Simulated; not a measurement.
Consider BiSb (model cell, started as zinc blende), space group F-43m.

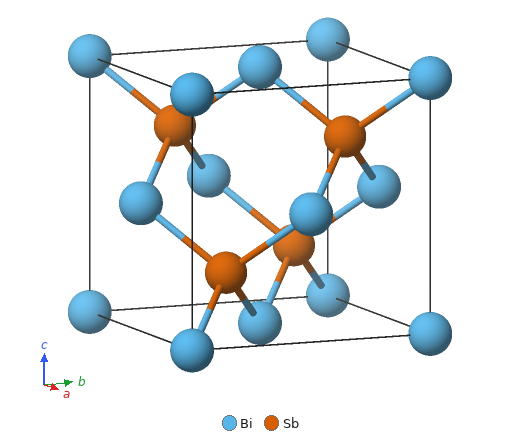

The structure (bismuth blue, antimony orange). Bonds to atoms that aren't drawn are left out. Some periodic images of atoms are drawn too.

Symmetry: F-43m, No. 216, cubic system. Conventional cell: a = 7.142 Å, b = 7.142 Å, c = 7.142 Å, α = 90.00°, β = 90.00°, γ = 90.00°. Nearest to Bi lie 4 Sb at 3.09 Å. Nearest to Sb lie 4 Bi at 3.09 Å. Farther neighbours are not listed.

```cif
data_structure
_symmetry_space_group_name_H-M 'P 1'
_symmetry_Int_Tables_number 1
_cell_length_a 5.0505
_cell_length_b 5.0505
_cell_length_c 5.0505
_cell_angle_alpha 60.000
_cell_angle_beta 60.000
_cell_angle_gamma 60.000
_cell_volume 91.09
loop_
_atom_site_label
_atom_site_type_symbol
_atom_site_fract_x
_atom_site_fract_y
_atom_site_fract_z
_atom_site_occupancy
Bi1 Bi 0.00000 0.00000 0.00000 1
Sb2 Sb 0.25000 0.25000 0.25000 1
```

Method: DFT PBE, scalar-relativistic, plane waves, PAW. Settings: cutoff 420 eV, 10×10×10 k-mesh, 2×2×2 q-mesh, Methfessel-Paxton occupations, smearing width 0.15 eV. With no gap, or one that is small against the smearing, the frequencies hang on the k mesh and the smearing, most of all near Kohn anomalies. Spin-orbit coupling is left out, which can matter for the heavy elements here. A phonon run warned that its eigensolver left some bands unconverged in a pass. The starting cell was built on a prototype and not taken from a measurement, so the phase need not exist.

Phonopy on the run's constants, 13x13x13 mesh, Gaussian sigma 2.0 cm-1. Interpolated from a 2×2×2 q mesh.

Question: What does the calculation give for the partial phonon density of states against wavenumber?

The top quarter of the spectrum is 67 % motion of Sb, the lightest element. The most distinct maxima of the partial phonon density of states (Bi) lie at 11.1, 61.2 and 113.0 cm⁻¹, the highest at 11.1 cm⁻¹.

Partial phonon density of states against wavenumber; read off at these points; values in 1/cm⁻¹/cell:

```csv
wavenumber (cm⁻¹),Bi,Sb
-10.0,0,0
-5.0,1.7e-5,6.7e-6
0.0,0.00191,0.00121
5.0,0.0281,0.0190
10.0,0.0688,0.0468
11.1,0.0728,0.0496
15.0,0.0489,0.0339
20.0,0.0282,0.0190
25.0,0.0258,0.0159
30.0,0.0266,0.0147
35.0,0.0184,0.00890
40.0,0.00536,0.00245
45.0,0.00728,0.00316
50.0,0.0120,0.00433
55.0,0.0312,0.00719
60.0,0.0687,0.0116
61.2,0.0714,0.0121
65.0,0.0303,0.00704
70.0,0.00133,4.2e-4
75.0,1.7e-5,1.7e-5
80.0,0.00220,0.00312
85.0,0.0117,0.0247
90.0,0.0176,0.0413
95.0,0.0202,0.0432
100.0,0.0240,0.0482
105.0,0.0342,0.0819
110.0,0.0437,0.0859
112.2,0.0472,0.0874
113.0,0.0477,0.0869
115.0,0.0413,0.0737
120.0,0.00240,0.00419
125.0,0,0
```

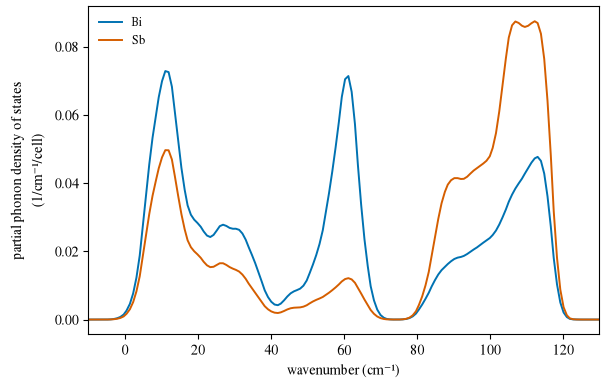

Partial phonon density of states against wavenumber.

The run (DFPT phonons, PBE, BiSb, 2 atoms, k-mesh 10×10×10, cutoff 420 eV, q-mesh 2×2×2) took 56 s on 4 threads of Arm Neoverse V2, shared host.

[Logs are printed without paths, hosts, clocks, repeated set-up lines and the standing remarks that a program may print on its own settings, such as how far it seeks lower states.]

[Hosts, paths, dates, database ids (printed as entryN), source tags and the programs' standing remarks are cut or masked in the printed files.]
